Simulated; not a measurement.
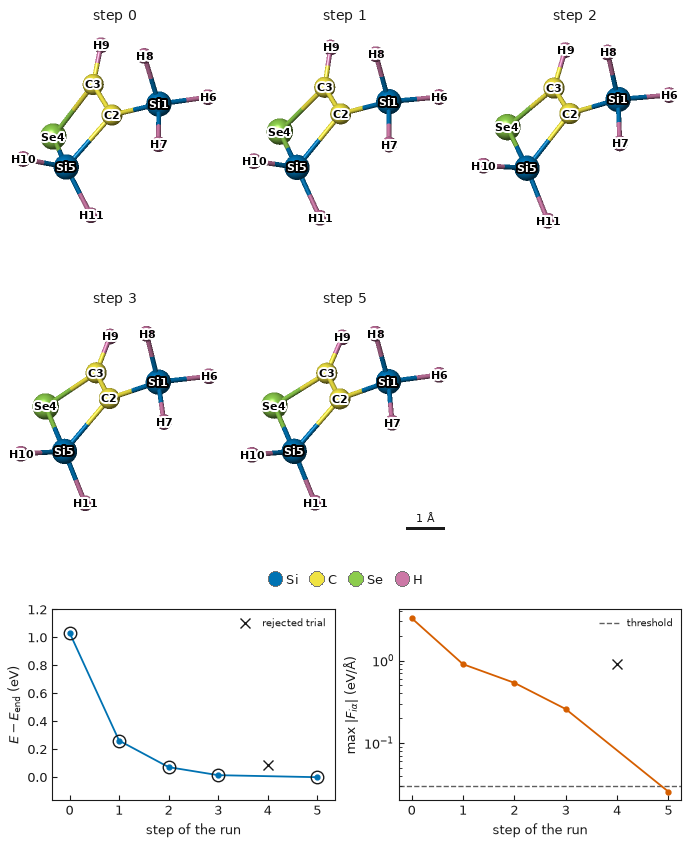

Frames of a relaxation of C2H6SeSi2 (coarse preliminary run), marked on the history of the run. Style: ball-and-stick. Shown from a free direction.

The start comes from a force field.

Method: RKS PBE-D4/def2-SVP.

Input file:
```yaml
crystal:
  periodic: [false, false, false]
  atoms:
    - {symbol: Si, position_ang: [-1.662500, -0.433100, -0.212400]}
    - {symbol: C, position_ang: [0.019100, 0.003100, 0.251800]}
    - {symbol: C, position_ang: [0.508100, 0.675800, 1.341700]}
    - {symbol: Se, position_ang: [2.533100, 0.297500, 1.115800]}
    - {symbol: Si, position_ang: [1.565700, -0.044200, -0.767700]}
    - {symbol: H, position_ang: [-2.247900, -1.391300, 0.688200]}
    - {symbol: H, position_ang: [-1.707500, -0.898500, -1.598200]}
    - {symbol: H, position_ang: [-2.490300, 0.847700, -0.144900]}
    - {symbol: H, position_ang: [0.045700, 1.133700, 2.252900]}
    - {symbol: H, position_ang: [1.674700, 1.123400, -1.624800]}
    - {symbol: H, position_ang: [1.827400, -1.371100, -1.281900]}
basis:
  gaussian: {orbitals: def2-SVP}
hamiltonian: {xc: pbe, dispersion: d4}
relax: {f_tol: 0.03, max_steps: 200}
```

Command:
```bash
dft run in.yaml --threads 4 --pin off --events-out ev --progress --plain --max-ram 10444MiB
```

Q: Describe the path.

A: After 4 accepted moves (5 points after the start) the energy has fallen by 1.035 eV. Largest force component: 3.3 eV/Å at the start, 0.026 eV/Å at the end. The line search rejected the trial step at point 4 of the run, counted from 0. Se4 moves most after the best rigid fit: 0.44 Å. Largest moves by element: Se 0.44 Å, H 0.41 Å, C 0.20 Å, Si 0.17 Å. Some distances before and after: Se4–Si5 2.145 → 2.341 Å, C3–Se4 2.072 → 1.938 Å, Si1–C2 1.798 → 1.870 Å, Si1–H6 1.439 → 1.507 Å. Bond angles that change, for instance: C2–C3–Se4 99.9° → 113.6°, H10–Si5–H11 120.9° → 109.7°, Si1–C2–Si5 129.2° → 136.0°. From step 0 to 1: Se4 moves most (0.20 Å), energy −0.773 eV. From step 1 to 2: H9 moves most (0.17 Å), energy −0.190 eV. From step 2 to 3: H7 moves most (0.20 Å), energy −0.058 eV. From step 3 to 5: H9 moves most (0.07 Å), energy −0.014 eV.

| step | E − E(0), eV | largest force component, eV/Å | note |
| --- | --- | --- | --- |
| 0 | 0.0000 | 3.2734 |  |
| 1 | -0.7729 | 0.9050 |  |
| 2 | -0.9628 | 0.5380 |  |
| 3 | -1.0204 | 0.2588 |  |
| 4 | -0.9456 | 0.9051 | rejected |
| 5 | -1.0348 | 0.0258 |  |

Run time: the run behind this (11 atoms in its input) took 19 s on 4 threads of Arm Neoverse N1. The host was shared, so the time is rough. The program was a development build.
